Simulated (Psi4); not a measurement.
Geometry relaxation of F2 (part 1 of 3)

- system: F2
- method: TPSS/cc-pVTZ, RKS (Psi4 1.11)

The geometry comes from this level: PBE0-D4/def2-TZVP.

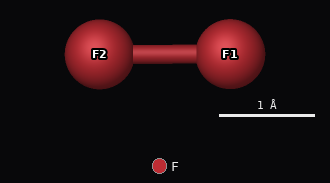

**Figure 1.** The input geometry (ball-and-stick view, seen on its broad side; atoms are numbered from 1 in the order of the input).

Input file (calc.py):
```python
import psi4

psi4.set_memory('1600 MB')
psi4.set_num_threads(1)
psi4.set_output_file('output.dat', False)

molecule = psi4.geometry("""
0 1
F     -0.583900     0.212400    -0.295000
F      0.583900    -0.212400     0.295000
symmetry c1
""")

psi4.set_options({
    'basis': 'cc-pVTZ',
    'puream': True,
    'scf_type': 'pk',
    'dft_radial_points': 99,
    'dft_spherical_points': 590,
    'g_convergence': 'gau_tight',
    'geom_maxiter': 50,
})

E = psi4.optimize('TPSS')
print('E =', round(E, 9))
print(molecule.to_string(dtype='xyz', units='Angstrom'))
```

Command:
```bash
python calc.py
```

Output:
```
Psi4 1.11 release

gradient() will perform analytic gradient computation.

   => Loading Basis Set <=

    Name: CC-PVTZ
    Role: ORBITAL
    Keyword: BASIS

         ---------------------------------------------------------
                                   SCF
                              RKS Reference
                        1 Threads,   1525 MiB Core
         ---------------------------------------------------------

  ==> Geometry <==

    Molecular point group: c1
    Full point group: D_inf_h

    Geometry (in Angstrom), charge = 0, multiplicity = 1:

       Center              X                  Y                   Z               Mass
    ------------   -----------------  -----------------  -----------------  -----------------
         F           -0.687806637072     0.000000000000     0.000000000000    18.998403162730
         F            0.687806637072    -0.000000000000     0.000000000000    18.998403162730

  Running in c1 symmetry.

  Rotational constants: A = ************  B =      0.93781  C =      0.93781 [cm^-1]
  Rotational constants: A = ************  B =  28114.95415  C =  28114.95415 [MHz]
  Nuclear repulsion =   31.159450748216873

  Charge       = 0
  Multiplicity = 1
  Electrons    = 18
  Nalpha       = 9
  Nbeta        = 9

  ==> Algorithm <==

  SCF Algorithm Type is PK.
  DIIS enabled.
  MOM disabled.
  Fractional occupation disabled.
  Guess Type is SAD.
  Energy threshold   = 1.00e-08
  Density threshold  = 1.00e-08
  Integral threshold = 1.00e-12

  ==> Primary Basis <==

  Basis Set: CC-PVTZ
    Blend: CC-PVTZ
    Number of shells: 20
    Number of basis functions: 60
    Number of Cartesian functions: 70
    Spherical Harmonics?: true
    Max angular momentum: 3

  ==> DFT Potential <==

   => LibXC <=

    Version 7.1.2

   => Composite Functional: TPSS <=

    TPSS Meta-GGA XC Functional

    Deriv               =              1
    GGA                 =           TRUE
    Meta                =           TRUE

    Exchange Hybrid     =          FALSE
    MP2 Hybrid          =          FALSE

   => Exchange Functionals <=

    1.0000   XC_MGGA_X_TPSS

   => Correlation Functionals <=

    1.0000   XC_MGGA_C_TPSS

   => LibXC Density Thresholds  <==

    XC_MGGA_C_TPSS:  1.00E-15
    XC_MGGA_X_TPSS:  1.00E-15

   => Molecular Quadrature <=

    Radial Scheme          =       TREUTLER
    Pruning Scheme         =           NONE
    Nuclear Scheme         =       TREUTLER

    Blocking Scheme        =         OCTREE
    BS radius alpha        =              1
    Pruning alpha          =              1
    Radial Points          =             99
    Spherical Points       =            590
    Total Points           =         110194
    Total Blocks           =            894
    Max Points             =            256
    Max Functions          =             60
    Weights Tolerance      =       1.00E-15

  ==> Integral Setup <==

  Using in-core PK algorithm.
   Calculation information:
      Number of atoms:                   2
      Number of AO shells:              20
      Number of primitives:             52
      Number of atomic orbitals:        70
      Number of basis functions:        60

      Integral cutoff                 1.00e-12
      Number of threads:                 1

  Performing in-core PK
  Using 3350730 doubles for integral storage.
  We computed 22155 shell quartets total.
  Whereas there are 22155 unique shell quartets.

  ==> DiskJK: Disk-Based J/K Matrices <==

    J tasked:                  Yes
    K tasked:                   No
    wK tasked:                  No
    Memory [MiB]:              691
    Schwarz Cutoff:          1E-12

  Cached 100.0% of DFT collocation blocks in 0.442 [GiB].

  Minimum eigenvalue in the overlap matrix is 1.4160976858E-02.
  Reciprocal condition number of the overlap matrix is 4.3471413662E-03.
    Using symmetric orthogonalization.

  ==> Pre-Iterations <==

  SCF Guess: Superposition of Atomic Densities via on-the-fly atomic UHF (no occupation information).

   -------------------------
    Irrep   Nso     Nmo
   -------------------------
     A         60      60
   -------------------------
    Total      60      60
   -------------------------

  ==> Iterations <==

                        Total Energy        Delta E     RMS |[F,P]|

   @RKS iter SAD:  -199.39557026081118   -1.99396e+02   0.00000e+00
   @RKS iter   1:  -199.59429460364188   -1.98724e-01   3.88202e-03 ADIIS/DIIS
   @RKS iter   2:  -199.60014683696588   -5.85223e-03   2.62089e-03 ADIIS/DIIS
   @RKS iter   3:  -199.60585124140221   -5.70440e-03   4.21674e-04 ADIIS/DIIS
   @RKS iter   4:  -199.60599466786729   -1.43426e-04   1.30571e-04 ADIIS/DIIS
   @RKS iter   5:  -199.60601109231496   -1.64244e-05   1.48538e-06 DIIS
   @RKS iter   6:  -199.60601109447848   -2.16352e-09   7.44051e-08 DIIS
   @RKS iter   7:  -199.60601109448493   -6.45173e-12   2.78739e-09 DIIS
  Energy and wave function converged.

  ==> Post-Iterations <==

   Electrons on quadrature grid:
      Ntotal   =   18.0000000243 ; deviation = 2.432e-08

    Orbital Energies [Eh]
    ---------------------

    Doubly Occupied:

       1A    -24.507263     2A    -24.507256     3A     -1.280139
       4A     -1.023853     5A     -0.561973     6A     -0.477440
       7A     -0.477440     8A     -0.338904     9A     -0.338904

    Virtual:

      10A     -0.169724    11A      0.591362    12A      0.640342
      13A      0.640342    14A      0.733021    15A      0.770180
      16A      0.770180    17A      0.879589    18A      1.435841
      19A      1.550375    20A      1.550375    21A      1.742115
      22A      1.742115    23A      1.987215    24A      1.987215
      25A      2.040298    26A      2.471150    27A      2.471150
      28A      2.897209    29A      4.179132    30A      4.304783
      31A      4.304783    32A      4.493620    33A      4.493620
      34A      5.202845    35A      6.331556    36A      6.331556
      37A      6.362932    38A      6.600515    39A      6.600517
      40A      6.801327    41A      6.801327    42A      6.837251
      43A      6.837251    44A      6.943782    45A      6.943784
      46A      7.316420    47A      7.316420    48A      7.620265
      49A      8.056604    50A      8.056606    51A      8.063778
      52A      8.063778    53A      8.220969    54A      8.220972
      55A      8.319129    56A      8.779297    57A      8.779297
      58A      9.335682    59A      9.571378    60A     10.262793

    Final Occupation by Irrep:
              A
    DOCC [     9 ]
    NA   [     9 ]
    NB   [     9 ]

  @RKS Final Energy:  -199.60601109448493

   => Energetics <=

    Nuclear Repulsion Energy =             31.1594507482168730
    One-Electron Energy =                -340.2875295526069408
    Two-Electron Energy =                 130.3316955747545762
    DFT Exchange-Correlation Energy =     -20.8096278648494497
    Empirical Dispersion Energy =           0.0000000000000000
    VV10 Nonlocal Energy =                  0.0000000000000000
    Total Energy =                       -199.6060110944849271

Computation Completed

Properties will be evaluated at   0.000000,   0.000000,   0.000000 [a0]

Properties computed using the SCF density matrix

 Multipole Moments:

 ------------------------------------------------------------------------------------
     Multipole            Electronic (a.u.)      Nuclear  (a.u.)        Total (a.u.)
 ------------------------------------------------------------------------------------

 L = 1.  Multiply by 2.5417464519 to convert [e a0] to [Debye]
 Dipole X            :          0.0000000            0.0000000            0.0000000
 Dipole Y            :          0.0000000            0.0000000            0.0000000
 Dipole Z            :         -0.0000000            0.0000000           -0.0000000
 Magnitude           :                                                    0.0000000

 ------------------------------------------------------------------------------------

	total time  =          8 seconds =       0.13 minutes

         ------------------------------------------------------------
                                   SCF GRAD
         ------------------------------------------------------------

  ==> Geometry <==

    Molecular point group: c1
    Full point group: D_inf_h

    Geometry (in Angstrom), charge = 0, multiplicity = 1:

       Center              X                  Y                   Z               Mass
    ------------   -----------------  -----------------  -----------------  -----------------
         F           -0.687806637072     0.000000000000     0.000000000000    18.998403162730
         F            0.687806637072    -0.000000000000     0.000000000000    18.998403162730

  Nuclear repulsion =   31.159450748216873

  ==> Basis Set <==

  Basis Set: CC-PVTZ
    Blend: CC-PVTZ
    Number of shells: 20
    Number of basis functions: 60
    Number of Cartesian functions: 70
    Spherical Harmonics?: true
    Max angular momentum: 3

  ==> DirectJKGrad: Integral-Direct SCF Gradients <==

    Gradient:                    1
    J tasked:                  Yes
    K tasked:                   No
    wK tasked:                  No
    Integrals threads:           1
    Schwarz Cutoff:          1E-12

   => Molecular Quadrature <=

    Radial Scheme          =       TREUTLER
    Pruning Scheme         =           NONE
    Nuclear Scheme         =       TREUTLER

    Blocking Scheme        =         OCTREE
    BS radius alpha        =              1
    Pruning alpha          =              1
    Radial Points          =             99
    Spherical Points       =            590
    Total Points           =         110194
    Total Blocks           =            894
    Max Points             =            256
    Max Functions          =             60
    Weights Tolerance      =       1.00E-15

  -Total Gradient:
     Atom            X                  Y                   Z
    ------   -----------------  -----------------  -----------------
       1        0.031221226669    -0.000000000000     0.000000000000
       2       -0.031221226669    -0.000000000000    -0.000000000000

	total time  =          2 seconds =       0.03 minutes

    			-----------------------------------------

    			 OPTKING 3.0: for geometry optimizations

    			        with contributions from

    			-----------------------------------------

	                            ===> Fragment 1 <==

	 Z (Atomic Numbers)          Masses                          Geom
	       9.000000            18.998403         -1.29976617  0.00000000  0.00000000
	       9.000000            18.998403          1.29976617 -0.00000000  0.00000000

	 - Coordinate -           - BOHR/RAD -       - ANG/DEG -
	 R(1,2)           =         2.599532           1.375613

	        --- Internal Coordinate Step in ANG or DEG, aJ/ANG or AJ/DEG ---
	-------------------------------------------------------------------------------
	           Coordinate      Previous         Force          Change          New
	           ----------      --------        ------          ------        ------
	               R(1,2)       1.37561        0.25722        0.03297       1.40859
	-------------------------------------------------------------------------------

	                                 ==> Convergence Check <==

	Measures of convergence in internal coordinates in au.

	Criteria marked as inactive (o), active & met (*), and active & unmet ( ).

	----------------------------------------------------------------------------------------------~
	   Step    Total Energy     Delta E     Max Force     RMS Force      Max Disp      RMS Disp   ~
	----------------------------------------------------------------------------------------------~
	  Convergence Criteria              o    1.50e-05 *    1.00e-05 *    6.00e-05 *    4.00e-05 *~
	----------------------------------------------------------------------------------------------~
	     1    -199.60601109   -2.00e+02 o    3.12e-02      3.12e-02      6.23e-02      6.23e-02    ~
	----------------------------------------------------------------------------------------------

Next Geometry in Ang
	Fragment 1 (Ang)

	    F  -0.7042927511   0.0000000000   0.0000000000
	    F   0.7042927511  -0.0000000000   0.0000000000

    Structure for next step:
    Molecular point group: c1
    Full point group: D_inf_h

    Geometry (in Angstrom), charge = 0, multiplicity = 1:

    F           -0.704292751096     0.000000000000     0.000000000000
    F            0.704292751096    -0.000000000000     0.000000000000

gradient() will perform analytic gradient computation.

  ==> Geometry <==

    Molecular point group: c1
    Full point group: D_inf_h

    Geometry (in Angstrom), charge = 0, multiplicity = 1:

       Center              X                  Y                   Z               Mass
    ------------   -----------------  -----------------  -----------------  -----------------
         F           -0.704292751096     0.000000000000     0.000000000000    18.998403162730
         F            0.704292751096    -0.000000000000     0.000000000000    18.998403162730

  Running in c1 symmetry.

  Rotational constants: A = ************  B =      0.89442  C =      0.89442 [cm^-1]
  Rotational constants: A = ************  B =  26814.12732  C =  26814.12732 [MHz]
  Nuclear repulsion =   30.430069028517799

  Charge       = 0
  Multiplicity = 1
  Electrons    = 18
  Nalpha       = 9
  Nbeta        = 9

  ==> Algorithm <==

  SCF Algorithm Type is PK.
  DIIS enabled.
  MOM disabled.
  Fractional occupation disabled.
  Guess Type is READ.
  Energy threshold   = 1.00e-08
  Density threshold  = 1.00e-08
  Integral threshold = 1.00e-12

   => Molecular Quadrature <=

    Radial Scheme          =       TREUTLER
    Pruning Scheme         =           NONE
    Nuclear Scheme         =       TREUTLER

    Blocking Scheme        =         OCTREE
    BS radius alpha        =              1
    Pruning alpha          =              1
    Radial Points          =             99
    Spherical Points       =            590
    Total Points           =         110188
    Total Blocks           =            898
    Max Points             =            255
    Max Functions          =             60
    Weights Tolerance      =       1.00E-15

   => Loading Basis Set <=

    Name: CC-PVTZ
    Role: ORBITAL
    Keyword: BASIS

  Reading orbitals from file scr/output.default.328448.180.npy, no projection.

  ==> DiskJK: Disk-Based J/K Matrices <==

    J tasked:                  Yes
    K tasked:                   No
    wK tasked:                  No
    Memory [MiB]:              692
    Schwarz Cutoff:          1E-12

  Cached 100.0% of DFT collocation blocks in 0.441 [GiB].

  Minimum eigenvalue in the overlap matrix is 1.5234030602E-02.
  Reciprocal condition number of the overlap matrix is 4.7450874000E-03.
    Using symmetric orthogonalization.

  ==> Pre-Iterations <==

  SCF Guess: Orbitals guess was supplied from a previous computation.
```

Timing: the Psi4 run behind this (2 atoms in its input) took 45 s on one thread of AMD EPYC 7R43 (Zen 3). The host was shared with other jobs, which can slow a run.
